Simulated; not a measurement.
# Au2Br: one candidate of a structure search, part 3 of 3

Aim: relax a trial structure of Au2Br and see where it ends.

DFT PBE, scalar-relativistic, plane waves, PAW.

## (6) Final relaxation

The end of the coarse run is made exact in the group found at a tolerance of 0.06 Å and reduced to its primitive cell.

Contents of input.yaml:

```yaml
crystal:
  lattice:
    - [3.9445451169, 0.0, 0.0]
    - [0.0, 3.9445451169, 0.0]
    - [0.0, 0.0, 4.6165566548]
  atoms:
    - { symbol: Au, position: [0.0, 0.5, 0.0] }
    - { symbol: Au, position: [0.5, 0.0, 0.0] }
    - { symbol: Br, position: [0.5, 0.5, 0.5] }
basis:
  ecutwfc: 420
kpoints:
  mp_grid: { grid: [12, 12, 10] }
hamiltonian:
  xc: pbe
scf:
  occupations: { method: gaussian, width: 0.1 }
output:
  forces: true
  stress: true
  eigenvalues: true
relax:
  adjacent_minimum: "off"
  f_tol: 0.01
  max_steps: 80
  cell: { stress_tol: 0.05 }
```

On the command line:

```
dft run input.yaml --threads 1 --pin off --max-ram 2048MiB --backend cpu --events-out ev --progress --plain --runs-dir out
```

The log of the run:

```text
Warning: RAYON_NUM_THREADS=1 ignored (pool sized by the plan → 1); use --threads N
Engine: dft, aarch64-unknown-linux-gnu
Pseudopotentials: kind: paw
Pseudopotential: Au, paw, valence charge 19, recommended cutoff 420 eV (normal), Au.paw
Pseudopotential: Br, paw, valence charge 7, recommended cutoff 420 eV (normal), Br.paw
Functional definition: PBE
  parameter kappa = 0.804
  parameter beta = 0.06672455060314922
  exchange = pbe_x(kappa = kappa, mu = beta*pi^2/3)
  correlation = pbe_c(beta = beta)
Crystal: 3 atoms, lattice volume = 71.831 Å³
Basis set: ecut = 420 eV, 1407 PW (Γ), exchange–correlation on 54×54×64 points (8 copies of the dense FFT grid, shifted against one another)
Bands: 27, of which v1, the nominal top of the filled ones, is band 23 counted from 1 (22 counted from 0)
Symmetry: 16 space group operations
Space group: P4/mmm (ITA 123), of the structure as read, at distance tolerance 4.2e-5 Å
k-points: 168 of 1440
Non-local potential: Au, projectors of the file, l = 0: 3, l = 1: 2, l = 2: 2, l = 3: 1
Non-local potential: Br, projectors of the file, l = 0: 2, l = 1: 2, l = 2: 2
PAW form: soft (Blöchl's): semilocal exchange-correlation on the pseudo side does not see the compensation charge
PAW one-centre angular grid: Au, 590 points (default); XC on 64 Gauss nodes
PAW one-centre angular grid: Br, 110 points (default); XC on 64 Gauss nodes
Initial density: superposition of atomic densities (neutral atoms: chi_scale 0, normalization atom), corrected by the library's trained network
Initial wavefunctions: pseudopotential atomic-orbital guess
Functional: x = pbe(κ = 0.804, μ = 0.2195149727645171), c = pbe(β = 0.06672455060314922)
SCF iter   1: F=—  HF=-29080.930037 eV  |F-HF|=—  |Δ(HF+E_count)|=         —  Δρ=5.14e-3  dr2=2.12e-2  ethr=1.77e-3  ⟨swp⟩=6.4  Hψ=18789  notcnv=0
preconditioner: auto → LDOS  [metal: Δε(μ)=0.013 eV  Ē_g=8.751 eV  σ=0.100 eV  W_gap=0.07  n_scr=18 (ndim 8)  ℏωp=23.6 eV  f_vac=0.080  D(μ)=1.12/eV (n_scr^D=6)  β→1.0]
SCF iter   2: F=—  HF=-29080.927782 eV  |F-HF|=—  |Δ(HF+E_count)|=   2.25e-3  Δρ=3.19e-3  dr2=6.49e-3  ethr=4.72e-5  ⟨swp⟩=2.7  Hψ=10105  notcnv=0  defer=7
SCF iter   3: F=—  HF=-29080.925878 eV  |F-HF|=—  |Δ(HF+E_count)|=   1.90e-3  Δρ=8.30e-4  dr2=5.80e-4  ethr=1.44e-5  ⟨swp⟩=2.1  Hψ=7421  notcnv=0  defer=7
SCF iter   4: F=—  HF=-29080.925747 eV  |F-HF|=—  |Δ(HF+E_count)|=   1.32e-4  Δρ=1.16e-4  dr2=2.15e-5  ethr=1.29e-6  ⟨swp⟩=2.1  Hψ=6749  notcnv=0  defer=7
SCF iter   5: F=—  HF=-29080.925722 eV  |F-HF|=—  |Δ(HF+E_count)|=   2.52e-5  Δρ=2.62e-5  dr2=5.28e-7  ethr=4.79e-8  ⟨swp⟩=2.0  Hψ=6669  notcnv=0  defer=7
SCF iter   6: F=-29080.925722 eV  HF=-29080.925722 eV  |F-HF|=8.73e-10  |Δ(HF+E_count)|=   1.32e-8  Δρ=2.81e-6  dr2=2.50e-9  ethr=2.22e-10  ⟨swp⟩=7.5  Hψ=21354  notcnv=0
SCF 1 converged in 6 iterations: F = -29080.925722 eV  dr2 = 2.50e-9
relax step   1: F+E_penalty+E_count = -29080.92572169 eV  Δ(F+E_penalty+E_count) = +0.000e0 eV  max|allowed force component| = 3.050e-29 eV/Å  Δτ_max = 0.0000 Å  P = -0.149 GPa  Ω = 71.831 Å³  (6 SCF iters, dr2 threshold 1.00e-7 eV, accepted)
Crystal: 3 atoms, lattice volume = 71.539 Å³
Basis set: ecut = 420 eV, 1415 PW (Γ), exchange–correlation on 54×54×64 points (8 copies of the dense FFT grid, shifted against one another)
Initial density: handed on by an earlier stage of this run
Initial wavefunctions: those handed on with the density
iter 1 solved again at ethr=8.82e-7 eV; its pass at ethr=3.10e-3 eV (dr2=3.97e-4 eV) is discarded
SCF iter   1: F=—  HF=-29080.927872 eV  |F-HF|=—  |Δ(HF+E_count)|=         —  Δρ=6.41e-4  dr2=2.99e-4  ethr=8.82e-7  ⟨swp⟩=2.4  Hψ=25946  notcnv=0
preconditioner: auto → LDOS  [metal: Δε(μ)=0.019 eV  Ē_g=8.756 eV  σ=0.100 eV  W_gap=0.11  n_scr=18 (ndim 8)  ℏωp=23.6 eV  f_vac=0.083  D(μ)=1.25/eV (n_scr^D=6)  β→1.0]
SCF iter   2: F=—  HF=-29080.927828 eV  |F-HF|=—  |Δ(HF+E_count)|=   4.40e-5  Δρ=3.83e-4  dr2=9.09e-5  ethr=6.65e-7  ⟨swp⟩=2.0  Hψ=6812  notcnv=0
SCF iter   3: F=—  HF=-29080.927803 eV  |F-HF|=—  |Δ(HF+E_count)|=   2.51e-5  Δρ=1.18e-4  dr2=1.08e-5  ethr=2.02e-7  ⟨swp⟩=2.0  Hψ=7949  notcnv=0
SCF iter   4: F=—  HF=-29080.927800 eV  |F-HF|=—  |Δ(HF+E_count)|=   2.89e-6  Δρ=2.13e-5  dr2=4.86e-7  ethr=2.41e-8  ⟨swp⟩=2.1  Hψ=6647  notcnv=0
SCF iter   5: F=-29080.927800 eV  HF=-29080.927800 eV  |F-HF|=5.45e-9  |Δ(HF+E_count)|=   1.01e-7  Δρ=3.11e-6  dr2=8.05e-9  ethr=6.67e-10  ⟨swp⟩=5.8  Hψ=18310  notcnv=0
SCF 2 converged in 5 iterations: F = -29080.927800 eV  dr2 = 8.05e-9
relax step   2: F+E_penalty+E_count = -29080.92780002 eV  Δ(F+E_penalty+E_count) = -2.078e-3 eV  max|allowed force component| = 2.998e-29 eV/Å  Δτ_max = 0.0000 Å  P = +0.315 GPa  Ω = 71.539 Å³  energy of the carried Pulay correction = +7.580e-5 eV  (5 SCF iters, dr2 threshold 3.00e-7 eV, accepted)
Crystal: 3 atoms, lattice volume = 72.288 Å³
iter 1 solved again at ethr=7.18e-7 eV; its pass at ethr=3.10e-3 eV (dr2=3.23e-4 eV) is discarded
SCF iter   1: F=—  HF=-29080.927843 eV  |F-HF|=—  |Δ(HF+E_count)|=         —  Δρ=4.58e-4  dr2=3.24e-4  ethr=7.18e-7  ⟨swp⟩=2.1  Hψ=25127  notcnv=0
preconditioner: auto → LDOS  [metal: Δε(μ)=0.012 eV  Ē_g=8.715 eV  σ=0.100 eV  W_gap=0.07  n_scr=18 (ndim 8)  ℏωp=23.5 eV  f_vac=0.084  D(μ)=1.35/eV (n_scr^D=6)  β→1.0]
SCF iter   2: F=—  HF=-29080.927774 eV  |F-HF|=—  |Δ(HF+E_count)|=   6.94e-5  Δρ=2.48e-4  dr2=4.25e-5  ethr=7.18e-7  ⟨swp⟩=2.4  Hψ=7038  notcnv=0
SCF iter   3: F=—  HF=-29080.927761 eV  |F-HF|=—  |Δ(HF+E_count)|=   1.26e-5  Δρ=1.55e-4  dr2=1.61e-5  ethr=9.44e-8  ⟨swp⟩=2.0  Hψ=7989  notcnv=0
SCF iter   4: F=—  HF=-29080.927756 eV  |F-HF|=—  |Δ(HF+E_count)|=   5.25e-6  Δρ=2.00e-5  dr2=5.51e-7  ethr=3.58e-8  ⟨swp⟩=2.3  Hψ=7544  notcnv=0
SCF iter   5: F=-29080.927756 eV  HF=-29080.927756 eV  |F-HF|=4.55e-9  |Δ(HF+E_count)|=   1.73e-7  Δρ=3.90e-6  dr2=1.55e-8  ethr=6.67e-10  ⟨swp⟩=5.6  Hψ=17933  notcnv=0
SCF 3 converged in 5 iterations: F = -29080.927756 eV  dr2 = 1.55e-8
relax step   3: F+E_penalty+E_count = -29080.92775572 eV  Δ(F+E_penalty+E_count) = +4.430e-5 eV  max|allowed force component| = 1.241e-28 eV/Å  Δτ_max = 0.0000 Å  P = -0.253 GPa  Ω = 72.288 Å³  energy of the carried Pulay correction = -6.623e-5 eV  (5 SCF iters, dr2 threshold 3.00e-7 eV, accepted)
Crystal: 3 atoms, lattice volume = 71.946 Å³
iter 1 solved again at ethr=4.01e-7 eV; its pass at ethr=3.10e-3 eV (dr2=1.80e-4 eV) is discarded
SCF iter   1: F=—  HF=-29080.928176 eV  |F-HF|=—  |Δ(HF+E_count)|=         —  Δρ=2.13e-4  dr2=7.00e-5  ethr=4.01e-7  ⟨swp⟩=3.0  Hψ=23806  notcnv=0
preconditioner: auto → LDOS  [metal: Δε(μ)=0.017 eV  Ē_g=8.735 eV  σ=0.100 eV  W_gap=0.09  n_scr=18 (ndim 8)  ℏωp=23.6 eV  f_vac=0.084  D(μ)=1.28/eV (n_scr^D=6)  β→1.0]
SCF iter   2: F=—  HF=-29080.928151 eV  |F-HF|=—  |Δ(HF+E_count)|=   2.50e-5  Δρ=1.12e-4  dr2=8.39e-6  ethr=1.56e-7  ⟨swp⟩=2.2  Hψ=6962  notcnv=0
SCF iter   3: F=—  HF=-29080.928150 eV  |F-HF|=—  |Δ(HF+E_count)|=   7.05e-7  Δρ=7.05e-5  dr2=3.30e-6  ethr=1.86e-8  ⟨swp⟩=2.0  Hψ=7997  notcnv=0
SCF iter   4: F=-29080.928149 eV  HF=-29080.928149 eV  |F-HF|=1.34e-7  |Δ(HF+E_count)|=   1.06e-6  Δρ=1.27e-5  dr2=1.73e-7  ethr=5.66e-10  ⟨swp⟩=4.4  Hψ=21877  notcnv=0
SCF 4 converged in 4 iterations: F = -29080.928149 eV  dr2 = 1.73e-7
relax step   4: F+E_penalty+E_count = -29080.92814875 eV  Δ(F+E_penalty+E_count) = -3.930e-4 eV  max|allowed force component| = 3.576e-29 eV/Å  Δτ_max = 0.0000 Å  P = -0.005 GPa  Ω = 71.946 Å³  energy of the carried Pulay correction = -2.020e-6 eV  (4 SCF iters, dr2 threshold 2.54e-7 eV, accepted)
Initial wavefunctions: pseudopotential atomic-orbital guess (no wavefunctions were taken with the density)
iter 1 solved again at ethr=4.96e-8 eV; its pass at ethr=3.10e-3 eV (dr2=2.23e-5 eV) is discarded
SCF iter   1: F=—  HF=-29080.927984 eV  |F-HF|=—  |Δ(HF+E_count)|=         —  Δρ=1.05e-4  dr2=3.27e-7  ethr=4.96e-8  ⟨swp⟩=4.8  Hψ=35547  notcnv=0
preconditioner: auto → LDOS  [metal: Δε(μ)=0.016 eV  Ē_g=8.735 eV  σ=0.100 eV  W_gap=0.09  n_scr=18 (ndim 8)  ℏωp=23.6 eV  f_vac=0.084  D(μ)=1.29/eV (n_scr^D=6)  β→1.0]
SCF iter   2: F=—  HF=-29080.928149 eV  |F-HF|=—  |Δ(HF+E_count)|=   1.65e-4  Δρ=1.09e-5  dr2=7.51e-8  ethr=7.26e-10  ⟨swp⟩=2.6  Hψ=8392  notcnv=0
SCF iter   3: F=—  HF=-29080.928149 eV  |F-HF|=—  |Δ(HF+E_count)|=   8.21e-8  Δρ=6.02e-6  dr2=2.09e-8  ethr=1.67e-10  ⟨swp⟩=2.0  Hψ=8239  notcnv=0
SCF iter   4: F=—  HF=-29080.928149 eV  |F-HF|=—  |Δ(HF+E_count)|=   5.11e-8  Δρ=1.88e-6  dr2=1.96e-9  ethr=4.64e-11  ⟨swp⟩=2.3  Hψ=6975  notcnv=0
SCF iter   5: F=—  HF=-29080.928149 eV  |F-HF|=—  |Δ(HF+E_count)|=   9.04e-9  Δρ=4.46e-7  dr2=9.07e-11  ethr=4.36e-12  ⟨swp⟩=2.2  Hψ=7216  notcnv=0
SCF iter   6: F=-29080.928149 eV  HF=-29080.928149 eV  |F-HF|=1.82e-11  |Δ(HF+E_count)|=  9.46e-10  Δρ=4.79e-8  dr2=1.15e-12  ethr=1.00e-12  ⟨swp⟩=6.6  Hψ=22246  notcnv=0
SCF 5 converged in 6 iterations: F = -29080.928149 eV  dr2 = 1.15e-12
relax step   5: F+E_penalty+E_count = -29080.92814890 eV  Δ(F+E_penalty+E_count) = -1.484e-7 eV  max|allowed force component| = 3.155e-29 eV/Å  Δτ_max = 0.0000 Å  P = -0.005 GPa  Ω = 71.946 Å³  stress off target by 8.11e-3 GPa  SCF on the basis re-selected at this cell (its energy is not comparable with the rows above)  (6 SCF iters)
basis re-selected at this cell: Δ(F+E_penalty+E_count) = -1.484e-7 eV, ΔP = +0.000 GPa vs the last step (what re-selecting the basis moved, of the pressure what is left beyond the Pulay correction that the steps carried, after the strain that the cell walked since its last selection, with what the two solves' SCF thresholds leave and, on support functions, any second-order correction that the steps lacked; it is no measure of the basis error at this ecutwfc). This SCF's stress stands 8.11e-3 GPa from its target on what of the cell is left free (relax.cell.stress_tol is 5.00e-2 GPa) and its largest allowed force component is 3.16e-29 eV/Å (relax.f_tol is 1.00e-2 eV/Å): within both
SCF converged after 6 iterations
Free energy (F): -29080.928149 eV
Harris-Foulkes:  -29080.928149 eV  (|F-HF|=1.82e-11)
Internal energy: -29080.921694 eV  (E = F + TS)
E sigma→0 (E₀):  -29080.924922 eV
Entropy (-TS):   -0.006455 eV (-2.152 meV/atom)
Fermi energy:    10.491023 eV
--- Per-component energies (eV) ---
  E_band       = -733.342629
  E_kinetic    = 1341.338707
  E_local      = -5867.724473  (includes V_loc(G=0)·N_el)
  E_nonlocal   = 220.403104
  E_hartree    = 2479.877737
  E_xc         = -716.927757
  E_vxc        = -649.279566  (∫ρ·V_xc dr)
  E_paw        = -21662.029004  (= ΣΔE_a)
  E_vpaw       = -737.838818  (= ΣTr[D̂ρ^β])
  E_aug_tail   = 0.002882  (compensation charges beyond the density's cutoff)
  E_ewald      = -4875.862891
  E_smearing   = -0.006455  (= −TS)
  E_closure    = 0.000000  (closes the sum)
  Σ components = -29080.928149   (vs F -29080.928149, Δ=0.00e0)
--- Forces (eV/Å), atoms counted from 1 ---
  atom   1  Au     0.00000000     0.00000000     0.00000000
  atom   2  Au     0.00000000     0.00000000     0.00000000
  atom   3  Br    -0.00000000     0.00000000     0.00000000
  max |Σ_I F_I| component: 5.68e-29 eV/Å
--- Stress (GPa, compression-positive) ---
       -0.002857       0.000000       0.000000
        0.000000      -0.002857       0.000000
        0.000000       0.000000      -0.008110
  P = ⅓ Tr σ = -0.0046 GPa (-0.046 kbar)
--- Band table (eV; the first three rows and the last of 168) ---
  k-point 0: bands = ["-93.9828", "-93.9680", "-45.5726", "-45.5726", "-45.4066", "-45.4066", "-45.3681", "-45.3360", "-4.8900", "4.4542", "5.2256", "5.3759", "6.5064", "6.7862", "6.7862", "7.9563", "8.0096", "8.0096", "8.0493", "8.4559", "8.4559", "9.1237", "10.2189", "16.2886", "17.0105", "17.0105", "17.1016"]
  k-point 1: bands = ["-93.9828", "-93.9680", "-45.5726", "-45.5726", "-45.4066", "-45.4066", "-45.3681", "-45.3360", "-4.8752", "4.2806", "5.2262", "5.3116", "6.5127", "6.6613", "6.6613", "8.0733", "8.1334", "8.1334", "8.3205", "8.5153", "8.5153", "9.1238", "10.2189", "16.3069", "16.3584", "16.8546", "16.8546"]
  k-point 2: bands = ["-93.9828", "-93.9680", "-45.5726", "-45.5726", "-45.4066", "-45.4066", "-45.3681", "-45.3360", "-4.8358", "3.8631", "5.2278", "5.2430", "6.4220", "6.4220", "6.5372", "8.1375", "8.2581", "8.2581", "8.7920", "8.7920", "9.1239", "9.1694", "10.2190", "15.4511", "16.3653", "16.4520", "16.4520"]
  k-point 167: bands = ["-93.9754", "-93.9754", "-45.5915", "-45.5887", "-45.3930", "-45.3916", "-45.3519", "-45.3519", "-4.5184", "5.4367", "5.4367", "6.1692", "6.3527", "6.8087", "6.8087", "6.8148", "7.7565", "7.7565", "7.9699", "7.9699", "8.5836", "8.7040", "11.9707", "12.9199", "12.9199", "15.6255", "17.0340"]
--- Relaxed structure (4 steps of the walk, 4 accepted, 1 SCFs on fresh bases) ---
  F+E_penalty+E_count = -29080.92814890 eV   max|allowed force component| = 3.155e-29 eV/Å   (the final SCF, on the basis selected at the relaxed cell)
  cell:  # Å, volume = 71.9465 Å³
    - [3.9247133608511935, -2.2844241955682524e-35, 0.0]
    - [-2.2844241955682524e-35, 3.9247133608511935, 0.0]
    - [0.0, 0.0, 4.6708267301911235]
  atoms:
    - { symbol: Au, position: [-5.99188813414012e-36, 0.49999999999999994, 0.0] }
    - { symbol: Au, position: [0.49999999999999994, 1.7244558688440397e-36, 0.0] }
    - { symbol: Br, position: [0.49999999999999994, 0.49999999999999994, 0.49999999999999994] }
```

It took 81 s on 1 thread of Arm Neoverse V2, shared host; peak memory 0.51 GiB.

The steps of the relaxation:

| step | E - E(step 1) (eV/cell) | largest force component (eV/Å) | pressure (GPa) | volume (Å³) |
| --- | --- | --- | --- | --- |
| 1 | 0.0000 | 0.0000 | -0.15 | 71.83 |
| 2 | -0.0021 | 0.0000 | 0.31 | 71.54 |
| 3 | -0.0020 | 0.0000 | -0.25 | 72.29 |
| 4 | -0.0024 | 0.0000 | 0.00 | 71.95 |
| 5 | -0.0024 | 0.0000 | 0.00 | 71.95 |

Step 1 is the start. Step 5 repeats the geometry before it on a plane-wave basis chosen anew for that cell, so its energy need not be comparable with the rows above.

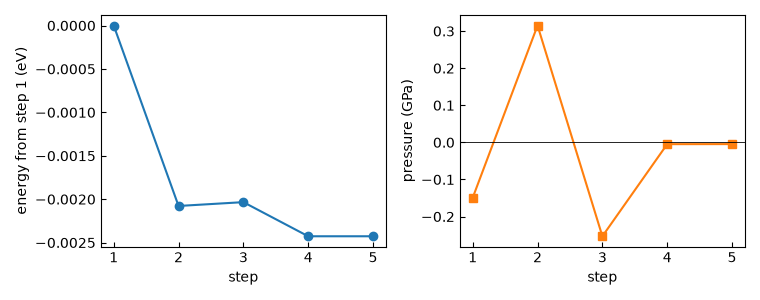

Energy and pressure along the relaxation.

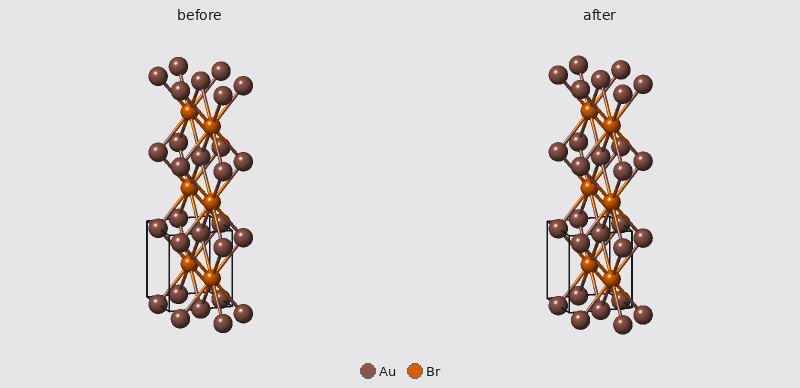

The structure before (left) and after (right) the relaxation, drawn at the same scale. The change is too small to see at this scale.

|  | before | after | change |
| --- | --- | --- | --- |
| a (Å) | 3.945 | 3.925 | -0.5 % |
| b (Å) | 3.945 | 3.925 | -0.5 % |
| c (Å) | 4.617 | 4.671 | +1.2 % |
| volume (Å³/atom) | 23.94 | 23.98 | +0.2 % |
| shortest distance (Å) | 2.789 | 2.775 | -0.5 % |
| space group (0.01 Å) | P4/mmm | P4/mmm | same |

The run keeps the 16 symmetry operations of the start, so it could not have lowered the symmetry.

## (7) A run with other settings

input.yaml, as its differences from that of step 6:

```diff
@@ -17,6 +17,7 @@
   occupations: { method: gaussian, width: 0.1 }
+  max_iter: 80
 output:
   forces: true
+  eigenvalues: true
   stress: true
-  eigenvalues: true
 relax:
@@ -26 +27,3 @@
   cell: { stress_tol: 0.05 }
+magnetization:
+  spin_polarized: many
```

On the command line:

```
dft run input.yaml --threads 1 --pin off --max-ram 2048MiB --backend cpu --events-out ev --progress --plain --runs-dir out
```

The log of the run:

```text
Error: YAML parse error: error: line 29 column 19: invalid boolean (strict mode expects true/false)
  --> <input>:29:19
   |
27 |   cell: { stress_tol: 0.05 }
28 | magnetization:
29 |   spin_polarized: many
   |                   ^ invalid boolean (strict mode expects true/false)
```

Wall time 0.02 s (1 thread of Arm Neoverse V2, shared host); peak memory 0.022 GiB.

## (8) Reading the log

The run ended at the input check. Its message: «line 29 column 19: invalid boolean (strict mode expects true/false)»

Look at the input: magnetization.spin_polarized is many. A value is not one that its key takes.

What to do: delete magnetization.spin_polarized (the default then holds).

## (9) Results

This closing draws on all 3 parts. Changes of volume or cell count from the first structure of part 1.

| quantity | value |
| --- | --- |
| symmetry at the end (tolerance 0.05 Å) | space group P4/mmm (No. 123) |
| conventional cell | a = 3.925 Å, b = 3.925 Å, c = 4.671 Å, α = 90.00°, β = 90.00°, γ = 90.00° |
| volume | 23.98 Å³/atom |
| energy over the elements | +0.30 eV/atom |
| gap on the mesh | none (metal) |

The space group P4/mmm (No. 123) is kept, and the volume per atom grows by 17.8 % from the first guess. The formation energy is positive, so the separate elements lie lower. No finished test with a distortion of lower symmetry is shown, so the end may be a saddle point. Spin-orbit coupling is left out for Au. A spin-polarised run here lost its starting moments, which speaks against magnetism, though one start doesn't rule it out. Other magnetic orders were not searched.
